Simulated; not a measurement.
# Geometry relaxation, with input and output: Si7C (part 1 of 2)

System: Si7C (P-43m, 8 atoms in the cell).
Method: DFT PBE, scalar-relativistic, plane waves, PAW, no spin polarisation.

Figures and captions count atoms from 1; the log counts them from 0 in places.

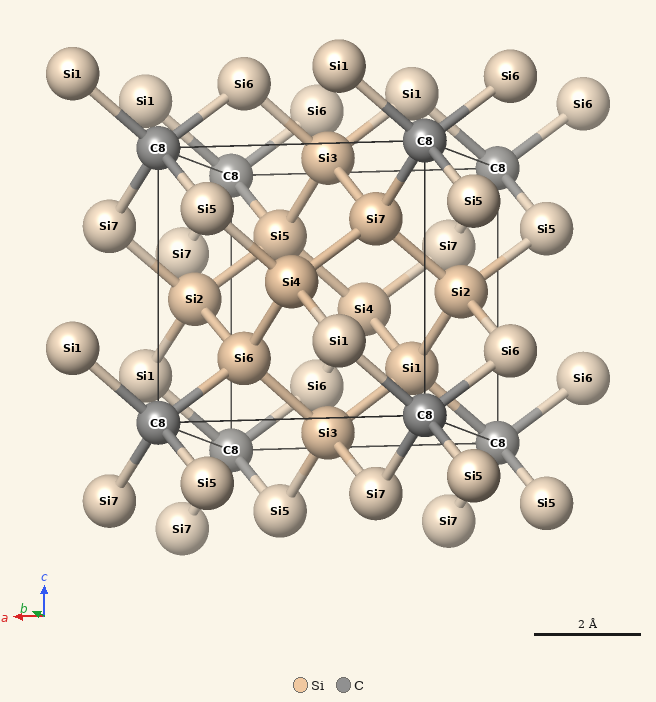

**Figure 1.** The structure as given in the input (ball-and-stick view of the cell of the calculation, seen at an oblique angle; neighbours outside the cell are drawn fainter; atoms are numbered from 1 in the order of the input). An atom can appear more than once, as a periodic image.

**Input file**
```yaml
crystal:
  lattice:
    - [5.2509224875, 0.0, 0.0]
    - [0.0, 5.2509224875, 0.0]
    - [0.0, 0.0, 5.2509224875]
  atoms:
    - { symbol: Si, position: [0.25261521, 0.25261521, 0.25261521] }
    - { symbol: Si, position: [0.0, 0.5, 0.5] }
    - { symbol: Si, position: [0.5, 0.5, 0.0] }
    - { symbol: Si, position: [0.5, 0.0, 0.5] }
    - { symbol: Si, position: [0.74738479, 0.25261521, 0.74738479] }
    - { symbol: Si, position: [0.74738479, 0.74738479, 0.25261521] }
    - { symbol: Si, position: [0.25261521, 0.74738479, 0.74738479] }
    - { symbol: C, position: [0.0, 0.0, 0.0] }
basis:
  ecutwfc: 420
kpoints:
  mp_grid: { grid: [4, 4, 4] }
hamiltonian:
  xc: pbe
scf:
  occupations: { method: gaussian, width: 0.1 }
output:
  forces: true
  stress: true
  eigenvalues: true
relax:
  adjacent_minimum: "off"
  f_tol: 0.05
  max_steps: 80
  cell: { stress_tol: 0.5 }
```

Hardware: 4 threads of Arm Neoverse V2, 24 GiB of memory available, shared host.

Command:
```bash
dft run input.yaml --threads 4 --pin off --max-ram 12288MiB --backend cpu --events-out ev --progress --plain --runs-dir out
```

**Log**
```
Engine: dft, aarch64-unknown-linux-gnu
Pseudopotentials: kind: paw
Pseudopotential: Si, paw, valence charge 4, recommended cutoff 420 eV (normal), Si.paw
Pseudopotential: C, paw, valence charge 4, recommended cutoff 420 eV (normal), C.paw
Functional definition: PBE
  parameter kappa = 0.804
  parameter beta = 0.06672455060314922
  exchange = pbe_x(kappa = kappa, mu = beta*pi^2/3)
  correlation = pbe_c(beta = beta)
Crystal: 8 atoms, lattice volume = 144.779 Å³
Basis set: ecut = 420 eV, 2801 PW (Γ), exchange–correlation on 72×72×72 points (8 copies of the dense FFT grid, shifted against one another)
Bands: 24, of which v1, the nominal top of the filled ones, is band 16 counted from 1 (15 counted from 0)
Symmetry: 24 space group operations
Space group: P-43m (ITA 215), of the structure as read, at distance tolerance 5.3e-5 Å
k-points: 10 of 64 (time reversal used)
Non-local potential: Si, projectors of the file, l = 0: 2, l = 1: 2, l = 2: 2
Non-local potential: C, projectors of the file, l = 0: 2, l = 1: 2, l = 2: 1
PAW form: soft (Blöchl's): semilocal exchange-correlation on the pseudo side does not see the compensation charge
PAW one-centre angular grid: Si, 110 points (default); XC on 64 Gauss nodes
PAW one-centre angular grid: C, 110 points (default); XC on 64 Gauss nodes
Initial density: superposition of atomic densities (neutral atoms: chi_scale 0, normalization atom), corrected by the library's trained network
Initial wavefunctions: pseudopotential atomic-orbital guess
Functional: x = pbe(κ = 0.804, μ = 0.2195149727645171), c = pbe(β = 0.06672455060314922)
SCF iter   1: F=—  HF=-4698.291796 eV  |F-HF|=—  |Δ(HF+E_count)|=         —  Δρ=3.23e-3  dr2=4.68e-2  ethr=1.77e-3  ⟨swp⟩=7.0  Hψ=1353  notcnv=0
preconditioner: auto → Kerker (q_TF=auto, 2.121 Å⁻¹)  [metal: Δε(μ)=0.069 eV  Ē_g=8.171 eV  σ=0.100 eV  W_gap=0.36  n_scr=26 (ndim 8)  ℏωp=17.5 eV  f_vac=0.000  D(μ)=0.67/eV (n_scr^D=0)]
SCF iter   2: F=—  HF=-4698.285365 eV  |F-HF|=—  |Δ(HF+E_count)|=   6.43e-3  Δρ=1.20e-3  dr2=6.25e-3  ethr=1.46e-4  ⟨swp⟩=1.4  Hψ=326  notcnv=0
SCF iter   3: F=—  HF=-4698.284178 eV  |F-HF|=—  |Δ(HF+E_count)|=   1.19e-3  Δρ=6.09e-4  dr2=2.09e-3  ethr=1.95e-5  ⟨swp⟩=2.0  Hψ=333  notcnv=0
SCF iter   4: F=—  HF=-4698.283649 eV  |F-HF|=—  |Δ(HF+E_count)|=   5.29e-4  Δρ=1.77e-4  dr2=5.85e-5  ethr=6.54e-6  ⟨swp⟩=2.3  Hψ=320  notcnv=0
SCF iter   5: F=—  HF=-4698.283757 eV  |F-HF|=—  |Δ(HF+E_count)|=   1.09e-4  Δρ=5.98e-5  dr2=7.61e-6  ethr=1.83e-7  ⟨swp⟩=2.0  Hψ=363  notcnv=0
SCF iter   6: F=—  HF=-4698.283758 eV  |F-HF|=—  |Δ(HF+E_count)|=   6.59e-7  Δρ=9.62e-6  dr2=3.02e-7  ethr=2.38e-8  ⟨swp⟩=2.4  Hψ=344  notcnv=0
SCF iter   7: F=-4698.283758 eV  HF=-4698.283758 eV  |F-HF|=1.76e-10  |Δ(HF+E_count)|=   3.79e-8  Δρ=2.36e-6  dr2=1.71e-8  ethr=3.13e-10  ⟨swp⟩=9.2  Hψ=1236  notcnv=0
SCF 1 converged in 7 iterations: F = -4698.283758 eV  dr2 = 1.71e-8
  greatest PAW one-centre occupation: 0.646 electrons in one spin orbital (limit 2), on the C atom at site 7 (counted from 0), in its partial waves of l = 0
relax step   1: F+E_penalty+E_count = -4698.28375799 eV  Δ(F+E_penalty+E_count) = +0.000e0 eV  max|allowed force component| = 1.851e0 eV/Å  Δτ_max = 0.0000 Å  P = +2.479 GPa  Ω = 144.779 Å³  (7 SCF iters, dr2 threshold 1.00e-7 eV, accepted)
Crystal: 8 atoms, lattice volume = 142.082 Å³
Initial density: handed on by an earlier stage of this run
Initial wavefunctions: those handed on with the density
iter 1 solved again at ethr=1.21e-3 eV; its pass at ethr=3.10e-3 eV (dr2=3.88e-1 eV) is discarded
SCF iter   1: F=—  HF=-4700.039409 eV  |F-HF|=—  |Δ(HF+E_count)|=         —  Δρ=1.69e-2  dr2=4.11e-1  ethr=1.21e-3  ⟨swp⟩=1.1  Hψ=1657  notcnv=0
preconditioner: auto → Kerker (q_TF=auto, 2.128 Å⁻¹)  [metal: Δε(μ)=0.032 eV  Ē_g=8.341 eV  σ=0.100 eV  W_gap=0.18  n_scr=26 (ndim 8)  ℏωp=17.6 eV  f_vac=0.000  D(μ)=0.69/eV (n_scr^D=0)]
SCF iter   2: F=—  HF=-4699.973765 eV  |F-HF|=—  |Δ(HF+E_count)|=   6.56e-2  Δρ=6.94e-3  dr2=5.39e-2  ethr=1.21e-3  ⟨swp⟩=2.4  Hψ=463  notcnv=0
SCF iter   3: F=—  HF=-4699.970878 eV  |F-HF|=—  |Δ(HF+E_count)|=   2.89e-3  Δρ=3.06e-3  dr2=1.24e-2  ethr=1.68e-4  ⟨swp⟩=1.0  Hψ=248  notcnv=0
SCF iter   4: F=—  HF=-4699.971018 eV  |F-HF|=—  |Δ(HF+E_count)|=   1.40e-4  Δρ=4.16e-4  dr2=6.67e-4  ethr=3.87e-5  ⟨swp⟩=2.1  Hψ=400  notcnv=0
SCF iter   5: F=—  HF=-4699.971030 eV  |F-HF|=—  |Δ(HF+E_count)|=   1.17e-5  Δρ=9.70e-5  dr2=2.40e-5  ethr=2.09e-6  ⟨swp⟩=2.5  Hψ=372  notcnv=0
SCF iter   6: F=—  HF=-4699.971038 eV  |F-HF|=—  |Δ(HF+E_count)|=   8.72e-6  Δρ=2.61e-5  dr2=1.90e-6  ethr=7.51e-8  ⟨swp⟩=2.7  Hψ=409  notcnv=0
SCF iter   7: F=-4699.971039 eV  HF=-4699.971039 eV  |F-HF|=5.25e-8  |Δ(HF+E_count)|=   9.00e-7  Δρ=6.57e-6  dr2=1.08e-7  ethr=2.50e-9  ⟨swp⟩=7.2  Hψ=1227  notcnv=0
SCF 2 converged in 7 iterations: F = -4699.971039 eV  dr2 = 1.08e-7
  greatest PAW one-centre occupation: 0.637 electrons in one spin orbital (limit 2), on the Si atom at site 3 (counted from 0), in its partial waves of l = 0
relax step   2: F+E_penalty+E_count = -4699.97103928 eV  Δ(F+E_penalty+E_count) = -1.687e0 eV  max|allowed force component| = 5.479e-1 eV/Å  Δτ_max = 0.1956 Å  P = -0.497 GPa  Ω = 142.082 Å³  energy of the carried Pulay correction = +9.158e-4 eV  (7 SCF iters, dr2 threshold 8.00e-7 eV, accepted)
Crystal: 8 atoms, lattice volume = 138.158 Å³
Basis set: ecut = 420 eV, 2721 PW (Γ), exchange–correlation on 72×72×72 points (8 copies of the dense FFT grid, shifted against one another)
iter 1 solved again at ethr=5.60e-4 eV; its pass at ethr=3.10e-3 eV (dr2=1.79e-1 eV) is discarded
SCF iter   1: F=—  HF=-4700.089987 eV  |F-HF|=—  |Δ(HF+E_count)|=         —  Δρ=1.11e-2  dr2=1.95e-1  ethr=5.60e-4  ⟨swp⟩=1.0  Hψ=1543  notcnv=0
eigensolver tolerance schedule calibrated: the retry pair's looser diagonalisation under-reported the residual by θ = 0.08 (0.11/decade); ethr = c·dr2/N_el runs at the constant in force after the calibration composes with the one it found (an armed cap, an earlier calibration), c = 9.0e-2
preconditioner: auto → Kerker (q_TF=auto, 2.138 Å⁻¹)  [metal: Δε(μ)=0.013 eV  Ē_g=8.458 eV  σ=0.100 eV  W_gap=0.07  n_scr=26 (ndim 8)  ℏωp=17.9 eV  f_vac=0.000  D(μ)=0.77/eV (n_scr^D=0)]
SCF iter   2: F=—  HF=-4700.051638 eV  |F-HF|=—  |Δ(HF+E_count)|=   3.83e-2  Δρ=3.77e-3  dr2=1.74e-2  ethr=5.48e-4  ⟨swp⟩=2.2  Hψ=465  notcnv=0
preconditioner: auto → Resta (q_TF=auto, 2.138 Å⁻¹)  ε∞=5.5  [insulator: Δε(μ)=0.347 eV  Ē_g=8.439 eV  σ=0.100 eV  W_gap=0.53  n_scr=26 (ndim 8)  ℏωp=17.9 eV  f_vac=0.000  D(μ)=0.81/eV (n_scr^D=0)  ε∞_Penn≈5.5]
SCF iter   3: F=—  HF=-4700.049698 eV  |F-HF|=—  |Δ(HF+E_count)|=   1.94e-3  Δρ=1.46e-3  dr2=2.59e-3  ethr=4.90e-5  ⟨swp⟩=1.7  Hψ=351  notcnv=0
SCF iter   4: F=—  HF=-4700.049792 eV  |F-HF|=—  |Δ(HF+E_count)|=   9.36e-5  Δρ=1.65e-4  dr2=3.21e-5  ethr=7.30e-6  ⟨swp⟩=2.0  Hψ=402  notcnv=0
SCF iter   5: F=—  HF=-4700.049883 eV  |F-HF|=—  |Δ(HF+E_count)|=   9.16e-5  Δρ=4.44e-5  dr2=2.49e-6  ethr=9.05e-8  ⟨swp⟩=2.5  Hψ=399  notcnv=0
SCF iter   6: F=-4700.049887 eV  HF=-4700.049887 eV  |F-HF|=6.21e-8  |Δ(HF+E_count)|=   3.23e-6  Δρ=5.57e-6  dr2=5.54e-8  ethr=2.25e-9  ⟨swp⟩=6.6  Hψ=1177  notcnv=0
SCF 3 converged in 6 iterations: F = -4700.049887 eV  dr2 = 5.54e-8
  greatest PAW one-centre occupation: 0.640 electrons in one spin orbital (limit 2), on the C atom at site 7 (counted from 0), in its partial waves of l = 0
relax step   3: F+E_penalty+E_count = -4700.04988657 eV  Δ(F+E_penalty+E_count) = -7.885e-2 eV  max|allowed force component| = 3.161e-1 eV/Å  Δτ_max = 0.0907 Å  P = +1.421 GPa  Ω = 138.158 Å³  energy of the carried Pulay correction = +2.280e-3 eV  (6 SCF iters, dr2 threshold 8.00e-7 eV, accepted)
Crystal: 8 atoms, lattice volume = 140.322 Å³
Basis set: ecut = 420 eV, 2777 PW (Γ), exchange–correlation on 72×72×72 points (8 copies of the dense FFT grid, shifted against one another)
iter 1 solved again at ethr=1.12e-4 eV; its pass at ethr=3.10e-3 eV (dr2=3.58e-2 eV) is discarded
SCF iter   1: F=—  HF=-4700.098410 eV  |F-HF|=—  |Δ(HF+E_count)|=         —  Δρ=4.58e-3  dr2=3.62e-2  ethr=1.12e-4  ⟨swp⟩=1.0  Hψ=1426  notcnv=0
preconditioner: auto → Kerker (q_TF=auto, 2.133 Å⁻¹)  [metal: Δε(μ)=0.008 eV  Ē_g=8.363 eV  σ=0.100 eV  W_gap=0.05  n_scr=26 (ndim 8)  ℏωp=17.7 eV  f_vac=0.000  D(μ)=0.71/eV (n_scr^D=0)]
SCF iter   2: F=—  HF=-4700.091197 eV  |F-HF|=—  |Δ(HF+E_count)|=   7.21e-3  Δρ=1.45e-3  dr2=2.89e-3  ethr=1.12e-4  ⟨swp⟩=2.1  Hψ=374  notcnv=0
SCF iter   3: F=—  HF=-4700.090911 eV  |F-HF|=—  |Δ(HF+E_count)|=   2.86e-4  Δρ=5.95e-4  dr2=5.37e-4  ethr=9.05e-6  ⟨swp⟩=2.3  Hψ=387  notcnv=0
SCF iter   4: F=—  HF=-4700.090950 eV  |F-HF|=—  |Δ(HF+E_count)|=   3.89e-5  Δρ=9.17e-5  dr2=1.79e-5  ethr=1.68e-6  ⟨swp⟩=2.0  Hψ=393  notcnv=0
SCF iter   5: F=—  HF=-4700.090958 eV  |F-HF|=—  |Δ(HF+E_count)|=   8.05e-6  Δρ=2.42e-5  dr2=1.18e-6  ethr=5.60e-8  ⟨swp⟩=2.6  Hψ=393  notcnv=0
SCF iter   6: F=-4700.090959 eV  HF=-4700.090959 eV  |F-HF|=2.46e-8  |Δ(HF+E_count)|=   8.29e-7  Δρ=4.01e-6  dr2=3.03e-8  ethr=2.50e-9  ⟨swp⟩=6.0  Hψ=1130  notcnv=0
SCF 4 converged in 6 iterations: F = -4700.090959 eV  dr2 = 3.03e-8
  greatest PAW one-centre occupation: 0.637 electrons in one spin orbital (limit 2), on the C atom at site 7 (counted from 0), in its partial waves of l = 0
relax step   4: F+E_penalty+E_count = -4700.09095865 eV  Δ(F+E_penalty+E_count) = -4.107e-2 eV  max|allowed force component| = 1.515e-2 eV/Å  Δτ_max = 0.0323 Å  P = -0.004 GPa  Ω = 140.322 Å³  energy of the carried Pulay correction = +1.523e-3 eV  (6 SCF iters, dr2 threshold 8.00e-7 eV, accepted)
Initial wavefunctions: pseudopotential atomic-orbital guess (no wavefunctions were taken with the density)
iter 1 solved again at ethr=1.61e-7 eV; its pass at ethr=3.10e-3 eV (dr2=5.15e-5 eV) is discarded
SCF iter   1: F=—  HF=-4700.089666 eV  |F-HF|=—  |Δ(HF+E_count)|=         —  Δρ=4.40e-5  dr2=4.64e-7  ethr=1.61e-7  ⟨swp⟩=3.0  Hψ=2026  notcnv=0
preconditioner: auto → Kerker (q_TF=auto, 2.133 Å⁻¹)  [metal: Δε(μ)=0.009 eV  Ē_g=8.372 eV  σ=0.100 eV  W_gap=0.05  n_scr=26 (ndim 8)  ℏωp=17.7 eV  f_vac=0.000  D(μ)=0.70/eV (n_scr^D=0)]
SCF iter   2: F=—  HF=-4700.089702 eV  |F-HF|=—  |Δ(HF+E_count)|=   3.66e-5  Δρ=2.29e-5  dr2=9.99e-8  ethr=1.45e-9  ⟨swp⟩=2.0  Hψ=402  notcnv=0
SCF iter   3: F=-4700.089703 eV  HF=-4700.089703 eV  |F-HF|=2.00e-8  |Δ(HF+E_count)|=   5.08e-7  Δρ=4.41e-6  dr2=6.52e-9  ethr=2.50e-11  ⟨swp⟩=4.5  Hψ=1169  notcnv=0
SCF 5 converged in 3 iterations: F = -4700.089703 eV  dr2 = 6.52e-9
relax step   5: F+E_penalty+E_count = -4700.08970299 eV  Δ(F+E_penalty+E_count) = +1.256e-3 eV  max|allowed force component| = 1.508e-2 eV/Å  Δτ_max = 0.0000 Å  P = -0.019 GPa  Ω = 140.322 Å³  stress off target by 1.93e-2 GPa  SCF on the basis re-selected at this cell (its energy is not comparable with the rows above)  (3 SCF iters)
```

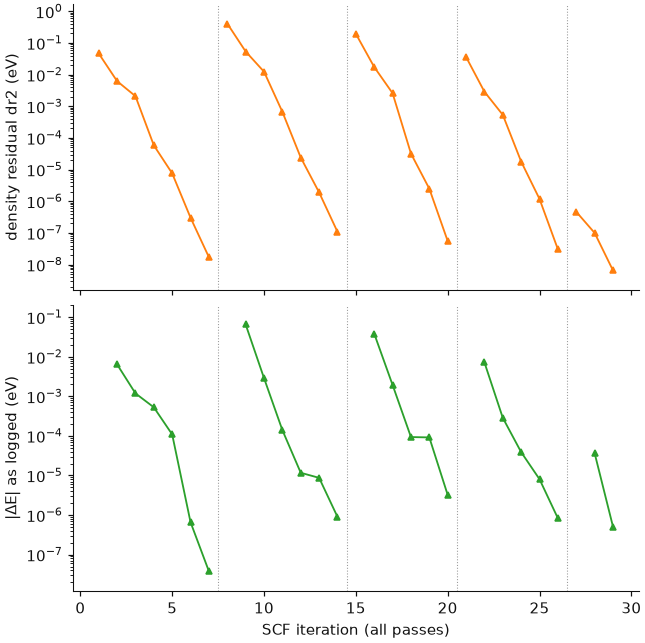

**Figure 2.** Convergence of the self-consistent field: density residual dr2 and size of the energy change against the SCF iteration. The dotted lines part the SCF passes of the relaxation: geometry steps, rejected trials and re-solves on a re-selected basis. The 5 passes take 3 to 7 iterations each, 29 in all.

The PBE cell relaxation behind this (8 atoms in its input) took 4 s on 4 threads of Arm Neoverse V2. The machine was shared with other jobs. The program was a development build.
